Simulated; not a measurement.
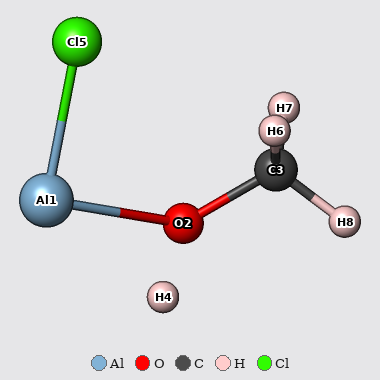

The system is the reacting system CH₄AlClO (fragments CH₄AlClO where the first distance is long, AlCl + CH₄O where the second is long); the picture shows the reference structure. First axis: distance O2–H4 (bond that forms). Second axis: distance Al1–O2 (bond that breaks). Relaxed at each point: all other coordinates. The grid has 13 × 13 points. Points are written as (first, second). All energies are given in kcal/mol relative to the lowest grid point. Energies and slopes of some neighbouring points disagree (a jump in structure or state, or too coarse a mesh). The reference is spin-restricted, so regions where a bond is pulled apart into radicals lie too high. Method: RKS SPW92 (LDA)/def2-SVP.

Its coordinates:

```xyz
8

Al   -0.6877   -0.2735    2.0417
O    -0.5088   -0.8014   -0.0672
C     0.2562    0.0068   -0.9351
H     0.1934   -1.5070    0.7371
Cl   -0.5591    1.8532    1.7902
H     0.8794    0.7588   -0.3940
H    -0.4658    0.5715   -1.5637
H     0.8924   -0.6083   -1.6091
```

Range: distance O2–H4 (bond that forms) from 0.873 to 2.073 Å; distance Al1–O2 (bond that breaks) from 1.683 to 3.483 Å.

**What landscape does the calculation give?**

The lowest grid point is at (2.073 Å, 1.683 Å). It lies at the edge of the scanned range, so the true minimum may lie outside. Some other grid points that lie below all their computed neighbours, which need not make them true minima: (1.001 Å, 2.001 Å) (11.2 kcal/mol higher). The highest grid point, (1.596 Å, 3.483 Å), lies 74.4 kcal/mol above the lowest.

```
second ↓, first →  0.873  0.927  1.001  1.085  1.177  1.275  1.378  1.485  1.596  1.711  1.828  1.949  2.073
            3.483   33.2   27.3   26.4   31.4   41.0   50.1   59.4   67.6   74.4   55.8   51.6   49.9   48.9
            3.297   31.9   26.0   25.1   30.1   39.6   48.3   57.0   64.1   69.3   53.1   51.3   49.9   48.7
            3.116   30.4   24.5   23.5   28.5   38.0   46.4   54.2   60.0   63.9   53.5   51.4   49.5   48.0
            2.939   28.6   22.7   21.7   26.6   36.1   44.6   51.9   57.1   59.8   53.7   51.0   48.7   46.8
            2.767   26.7   20.7   19.6   24.6   34.0   44.2   49.8   54.8   57.6   53.2   50.1   47.3   44.9
            2.601   24.5   18.5   17.4   22.4   31.8   42.4   47.9   52.4   55.0   52.0   48.3   45.0   42.3
            2.440   22.4   16.3   15.1   20.0   29.3   40.2   47.9   54.0   51.9   52.3   45.7   42.0   38.9
            2.286   20.4   14.3   13.0   17.7   26.9   37.8   44.8   49.8   48.2   48.0   54.9   52.9   49.6
            2.139   19.1   12.8   11.4   16.0   24.9   35.3   41.3   45.0   46.5   46.1   43.4   39.5   35.4
            2.001   19.2   12.8   11.2   15.5   24.1   33.6   38.1   39.8   39.1   35.7   31.3   26.5   21.7
            1.875   21.6   15.0   13.2   17.3   25.4   33.2   35.9   35.1   31.6   26.7   21.1   15.5   10.1
            1.764   27.3   20.6   18.6   22.2   29.6   35.4   35.5   32.5   27.4   21.2   14.7    8.3    2.5
            1.683   35.0   28.2   26.0   29.3   35.9   39.5   37.9   33.5   27.2   20.1   13.0    6.2    0.0
```

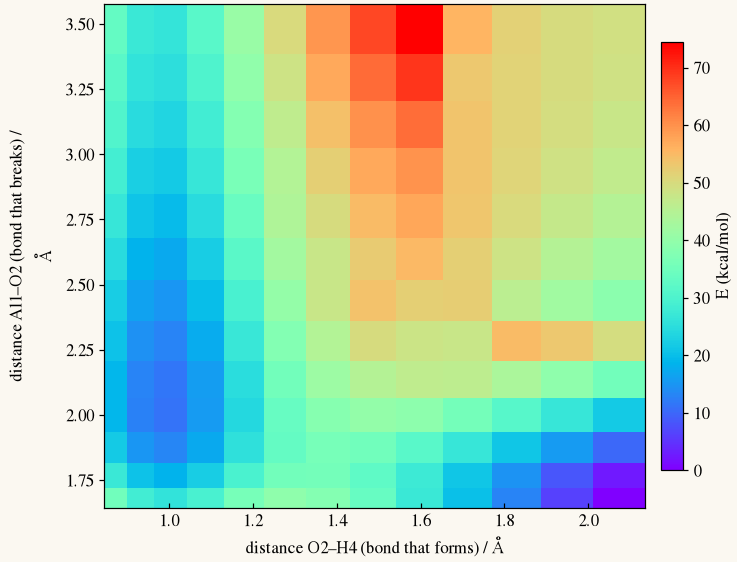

Drawn: one coloured cell a grid point.

Each point was launched as `dft run input.yaml --threads 1 --pin off --max-ram 2560MiB --backend cpu --events-out ev --progress --plain --runs-dir out`. Time for the 169 points that were run: 36 min on 1 thread of Arm Neoverse V1 (shared host).
